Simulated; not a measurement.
# Run report: CH₂F₂Si, geometry relaxation (part 1 of 2)

System: CH₂F₂Si.
Method: r2SCAN/def2-SVP, RKS.

Figures and captions count atoms from 1; the log counts them from 0 in places.

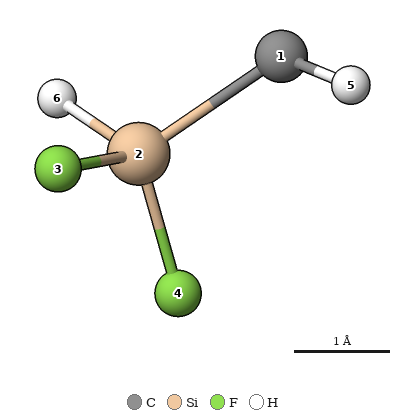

Figure 1. The input geometry (ball-and-stick view, seen at a tilt; atoms are numbered from 1 in the order of the input).

The input
```yaml
crystal:
  periodic: [false, false, false]
  atoms:
    - {symbol: C, position_ang: [0.948700, 0.119800, 0.241900]}
    - {symbol: Si, position_ang: [-0.602400, -0.240700, -0.691900]}
    - {symbol: F, position_ang: [-0.572000, -1.723000, -1.260300]}
    - {symbol: F, position_ang: [-0.719900, 0.713400, -1.955600]}
    - {symbol: H, position_ang: [1.921500, 0.036900, -0.245900]}
    - {symbol: H, position_ang: [-1.802600, -0.074200, 0.146400]}
basis:
  gaussian: {orbitals: def2-SVP}
hamiltonian: {xc: {name: r2SCAN}}
relax: {}
```

Hardware: 1 thread of Arm Neoverse V2, 24 GiB of memory available, shared host.

Command:
```bash
dft run run.yaml --threads 1 --pin off --max-ram 3480MiB --events-out events.jsonl --progress --plain --runs-dir runs
```

Log
```
The last accepted step is kept in runs//last_step.txt (removed where the run ends without a failure and the disk answers)
Functional definition: r2SCAN
  name "r2SCAN"
  parameter k0 = 0.174
  parameter k1 = 0.065
  parameter a1 = 4.9479
  exchange = r2scan_x(k0 = k0, k1 = k1, a1 = a1)
  correlation = r2scan_c
766 factors; their error is unknown
mean field evaluation 1: about -14364.9351 eV, gradient 4.2e1 eV
mean field evaluation 2: about -14361.2714 eV, gradient 6.5e1 eV
mean field evaluation 4: about -14367.9499 eV, gradient 1.7e0 eV
mean field evaluation 8: about -14367.9653 eV, gradient 4.7e-2 eV
mean field evaluation 16: about -14367.9054 eV, gradient 1.2e-4 eV
mean field -14367.90536402 eV, -528.0107832116 hartree, gradient 6.9e-6 eV, S^2 0.000000; 1 other end points of the search recorded, 0 dependent functions left out
the calculation of the forces begins
reference -14367.90537144 eV, -528.0107834843 hartree; 20, 20 occupied and 50, 50 virtual orbitals, 766 factors
relax step   1: F+E_penalty+E_count = -14367.90536402 eV  Δ(F+E_penalty+E_count) = +0.000e0 eV  max|allowed force component| = 1.258e0 eV/Å  Δτ_max = 0.0000 Å  (47 SCF iters, accepted)
these checks for a lower state are left out or cut short: starts, cluster_reference, orbital_swaps, neighbouring_geometries, increment
766 factors; their error is unknown
mean field -14367.96523447 eV, -528.0129834103 hartree, gradient 2.2e-5 eV, S^2 0.000000; 0 other end points of the search recorded, 0 dependent functions left out
[... from here on the field's lines of each further geometry are left out, up to the last ...]
relax step   2: F+E_penalty+E_count = -14367.96523447 eV  Δ(F+E_penalty+E_count) = -5.987e-2 eV  max|allowed force component| = 7.062e-1 eV/Å  Δτ_max = 0.0410 Å  (31 SCF iters, accepted)
relax step   3: F+E_penalty+E_count = -14367.96951669 eV  Δ(F+E_penalty+E_count) = -4.282e-3 eV  max|allowed force component| = 1.397e0 eV/Å  Δτ_max = 0.2000 Å  (36 SCF iters, accepted)
relax step   4: F+E_penalty+E_count = -14367.99913575 eV  Δ(F+E_penalty+E_count) = -2.962e-2 eV  max|allowed force component| = 5.237e-1 eV/Å  Δτ_max = 0.0915 Å  (31 SCF iters, accepted)
relax step   5: F+E_penalty+E_count = -14368.00972771 eV  Δ(F+E_penalty+E_count) = -1.059e-2 eV  max|allowed force component| = 8.314e-2 eV/Å  Δτ_max = 0.0292 Å  (29 SCF iters, accepted)
relax step   6: F+E_penalty+E_count = -14368.01031029 eV  Δ(F+E_penalty+E_count) = -5.826e-4 eV  max|allowed force component| = 4.973e-2 eV/Å  Δτ_max = 0.0129 Å  (30 SCF iters, accepted)
relax step   7: F+E_penalty+E_count = -14368.01039022 eV  Δ(F+E_penalty+E_count) = -7.993e-5 eV  max|allowed force component| = 8.430e-3 eV/Å  Δτ_max = 0.0035 Å  (26 SCF iters, accepted)
relax step   8: F+E_penalty+E_count = -14368.01042976 eV  Δ(F+E_penalty+E_count) = -3.955e-5 eV  max|allowed force component| = 1.184e-2 eV/Å  Δτ_max = 0.0024 Å  (24 SCF iters, accepted)
relax step   9: F+E_penalty+E_count = -14368.01055465 eV  Δ(F+E_penalty+E_count) = -1.249e-4 eV  max|allowed force component| = 2.409e-2 eV/Å  Δτ_max = 0.0061 Å  (30 SCF iters, accepted)
relax step  10: F+E_penalty+E_count = -14368.01073273 eV  Δ(F+E_penalty+E_count) = -1.781e-4 eV  max|allowed force component| = 2.357e-2 eV/Å  Δτ_max = 0.0055 Å  (30 SCF iters, accepted)
relax step  11: F+E_penalty+E_count = -14368.01099877 eV  Δ(F+E_penalty+E_count) = -2.660e-4 eV  max|allowed force component| = 2.994e-2 eV/Å  Δτ_max = 0.0054 Å  (30 SCF iters, accepted)
relax step  12: F+E_penalty+E_count = -14368.01219613 eV  Δ(F+E_penalty+E_count) = -1.197e-3 eV  max|allowed force component| = 5.915e-2 eV/Å  Δτ_max = 0.0171 Å  (30 SCF iters, accepted)
relax step  13: F+E_penalty+E_count = -14368.01430646 eV  Δ(F+E_penalty+E_count) = -2.110e-3 eV  max|allowed force component| = 9.691e-2 eV/Å  Δτ_max = 0.0202 Å  (31 SCF iters, accepted)
relax step  14: F+E_penalty+E_count = -14368.03359185 eV  Δ(F+E_penalty+E_count) = -1.929e-2 eV  max|allowed force component| = 3.175e-1 eV/Å  Δτ_max = 0.1155 Å  (34 SCF iters, accepted)
relax step  15: F+E_penalty+E_count = -14368.04610434 eV  Δ(F+E_penalty+E_count) = -1.251e-2 eV  max|allowed force component| = 2.696e-1 eV/Å  Δτ_max = 0.0747 Å  (30 SCF iters, accepted)
relax step  16: F+E_penalty+E_count = -14368.05811283 eV  Δ(F+E_penalty+E_count) = -1.201e-2 eV  max|allowed force component| = 1.175e-1 eV/Å  Δτ_max = 0.0723 Å  (28 SCF iters, accepted)
relax step  17: F+E_penalty+E_count = -14368.05925744 eV  Δ(F+E_penalty+E_count) = -1.145e-3 eV  max|allowed force component| = 5.838e-2 eV/Å  Δτ_max = 0.0522 Å  (29 SCF iters, accepted)
relax step  18: F+E_penalty+E_count = -14368.05996485 eV  Δ(F+E_penalty+E_count) = -7.074e-4 eV  max|allowed force component| = 2.777e-2 eV/Å  Δτ_max = 0.0100 Å  (30 SCF iters, accepted)
relax step  19: F+E_penalty+E_count = -14368.06038294 eV  Δ(F+E_penalty+E_count) = -4.181e-4 eV  max|allowed force component| = 4.998e-2 eV/Å  Δτ_max = 0.0195 Å  (30 SCF iters, accepted)
relax step  20: F+E_penalty+E_count = -14368.06102364 eV  Δ(F+E_penalty+E_count) = -6.407e-4 eV  max|allowed force component| = 8.063e-2 eV/Å  Δτ_max = 0.0512 Å  (30 SCF iters, accepted)
relax step  21: F+E_penalty+E_count = -14368.06094206 eV  Δ(F+E_penalty+E_count) = +8.158e-5 eV  max|allowed force component| = 2.572e-1 eV/Å  Δτ_max = 0.0989 Å  (29 SCF iters, rejected (line search))
relax step  22: F+E_penalty+E_count = -14368.06178295 eV  Δ(F+E_penalty+E_count) = -7.593e-4 eV  max|allowed force component| = 6.791e-2 eV/Å  Δτ_max = 0.0493 Å  (29 SCF iters, accepted)
relax step  23: F+E_penalty+E_count = -14368.06257685 eV  Δ(F+E_penalty+E_count) = -7.939e-4 eV  max|allowed force component| = 2.889e-1 eV/Å  Δτ_max = 0.0976 Å  (28 SCF iters, accepted)
relax step  24: F+E_penalty+E_count = -14368.06842733 eV  Δ(F+E_penalty+E_count) = -5.850e-3 eV  max|allowed force component| = 2.638e-1 eV/Å  Δτ_max = 0.0691 Å  (28 SCF iters, accepted)
relax step  25: F+E_penalty+E_count = -14368.08366613 eV  Δ(F+E_penalty+E_count) = -1.524e-2 eV  max|allowed force component| = 4.938e-1 eV/Å  Δτ_max = 0.1957 Å  (32 SCF iters, accepted)
relax step  26: F+E_penalty+E_count = -14368.09652247 eV  Δ(F+E_penalty+E_count) = -1.286e-2 eV  max|allowed force component| = 4.086e-1 eV/Å  Δτ_max = 0.0616 Å  (29 SCF iters, accepted)
relax step  27: F+E_penalty+E_count = -14368.11150458 eV  Δ(F+E_penalty+E_count) = -1.498e-2 eV  max|allowed force component| = 5.498e-1 eV/Å  Δτ_max = 0.1949 Å  (35 SCF iters, accepted)
relax step  28: F+E_penalty+E_count = -14368.16262100 eV  Δ(F+E_penalty+E_count) = -5.112e-2 eV  max|allowed force component| = 4.457e-1 eV/Å  Δτ_max = 0.1536 Å  (35 SCF iters, accepted)
relax step  29: F+E_penalty+E_count = -14368.28787434 eV  Δ(F+E_penalty+E_count) = -1.253e-1 eV  max|allowed force component| = 4.802e-1 eV/Å  Δτ_max = 0.1914 Å  (35 SCF iters, accepted)
relax step  30: F+E_penalty+E_count = -14368.59861073 eV  Δ(F+E_penalty+E_count) = -3.107e-1 eV  max|allowed force component| = 1.409e0 eV/Å  Δτ_max = 0.1954 Å  (35 SCF iters, accepted)
relax step  31: F+E_penalty+E_count = -14369.04014496 eV  Δ(F+E_penalty+E_count) = -4.415e-1 eV  max|allowed force component| = 2.633e0 eV/Å  Δτ_max = 0.1949 Å  (35 SCF iters, accepted)
relax step  32: F+E_penalty+E_count = -14369.52738504 eV  Δ(F+E_penalty+E_count) = -4.872e-1 eV  max|allowed force component| = 9.941e-1 eV/Å  Δτ_max = 0.1924 Å  (35 SCF iters, accepted)
relax step  33: F+E_penalty+E_count = -14369.78928411 eV  Δ(F+E_penalty+E_count) = -2.619e-1 eV  max|allowed force component| = 9.102e-1 eV/Å  Δτ_max = 0.1973 Å  (34 SCF iters, accepted)
relax step  34: F+E_penalty+E_count = -14370.08042774 eV  Δ(F+E_penalty+E_count) = -2.911e-1 eV  max|allowed force component| = 8.862e-1 eV/Å  Δτ_max = 0.1956 Å  (34 SCF iters, accepted)
relax step  35: F+E_penalty+E_count = -14370.30724103 eV  Δ(F+E_penalty+E_count) = -2.268e-1 eV  max|allowed force component| = 1.703e0 eV/Å  Δτ_max = 0.1951 Å  (35 SCF iters, accepted)
relax step  36: F+E_penalty+E_count = -14370.57853668 eV  Δ(F+E_penalty+E_count) = -2.713e-1 eV  max|allowed force component| = 1.310e0 eV/Å  Δτ_max = 0.2000 Å  (30 SCF iters, accepted)
relax step  37: F+E_penalty+E_count = -14370.80153814 eV  Δ(F+E_penalty+E_count) = -2.230e-1 eV  max|allowed force component| = 1.145e0 eV/Å  Δτ_max = 0.2000 Å  (34 SCF iters, accepted)
relax step  38: F+E_penalty+E_count = -14370.87678118 eV  Δ(F+E_penalty+E_count) = -7.524e-2 eV  max|allowed force component| = 1.291e0 eV/Å  Δτ_max = 0.1954 Å  (28 SCF iters, accepted)
relax step  39: F+E_penalty+E_count = -14370.95253160 eV  Δ(F+E_penalty+E_count) = -7.575e-2 eV  max|allowed force component| = 1.100e0 eV/Å  Δτ_max = 0.0607 Å  (30 SCF iters, accepted)
relax step  40: F+E_penalty+E_count = -14370.96243557 eV  Δ(F+E_penalty+E_count) = -9.904e-3 eV  max|allowed force component| = 1.164e0 eV/Å  Δτ_max = 0.0689 Å  (31 SCF iters, accepted)
relax step  41: F+E_penalty+E_count = -14370.98547625 eV  Δ(F+E_penalty+E_count) = -2.304e-2 eV  max|allowed force component| = 4.151e-2 eV/Å  Δτ_max = 0.0309 Å  (30 SCF iters, accepted)
the calculation of the forces begins
reference -14370.98570996 eV, -528.1239838372 hartree; 20, 20 occupied and 50, 50 virtual orbitals, 766 factors
relax step  42: F+E_penalty+E_count = -14370.98570285 eV  Δ(F+E_penalty+E_count) = -2.266e-4 eV  max|allowed force component| = 5.438e-3 eV/Å  Δτ_max = 0.0046 Å  (32 SCF iters, accepted)
```

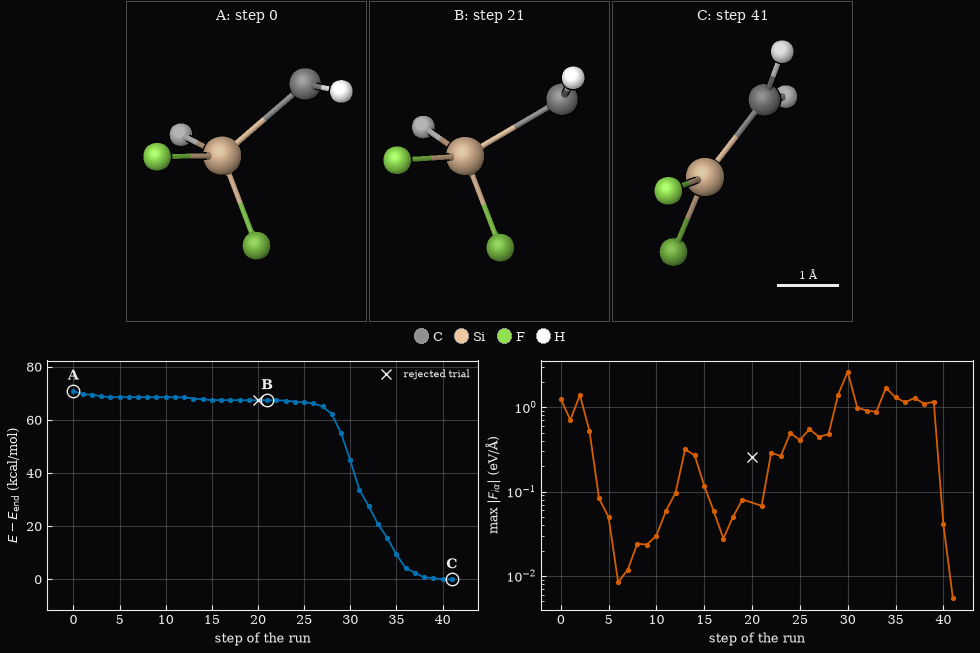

Figure 2. Frames of the relaxation (ball-and-stick view, seen at a tilt) above the curves, on which the letters mark them (the first geometry is step 0 here and step 1 in the log).

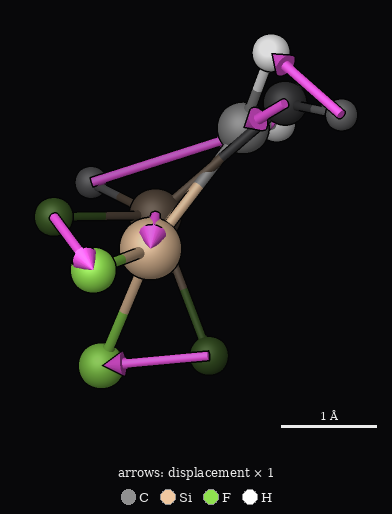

Figure 3. Start (faint) and end (solid) with the displacements as pink arrows, at true length (ball-and-stick view, seen at a tilt). The two geometries are laid on each other by the best rigid fit. The atom that moves furthest after the best rigid fit is H6 (2.06 Å). By element the largest moves are H 2.06 Å, F 1.18 Å, C 0.68 Å, Si 0.59 Å. Among the contacts that change: C1–H6 2.760 → 1.092 Å, Si2–H6 1.473 → 2.426 Å, C1–Si2 1.846 → 1.680 Å, Si2–F3 1.588 → 1.604 Å. New bonds form: C1–H6 (2.76 → 1.09 Å). Bonds break: Si2–H6 (1.47 → 2.43 Å). Among the angles that change: C1–Si2–F3 110.3° → 127.0°. The energy falls by 71.0 kcal/mol in 41 geometry steps. The largest force component goes from 1.3 to 0.0054 eV/Å. The line search rejected the trial step at point 20 (counted from 0) and went back. (Atoms are counted from 1 in the order of the input.)

Time and hardware: the run behind this (6 atoms in its input) took 2.3 min on one thread of Arm Neoverse V2. The machine was shared, so the time is rough. The program was a development build.
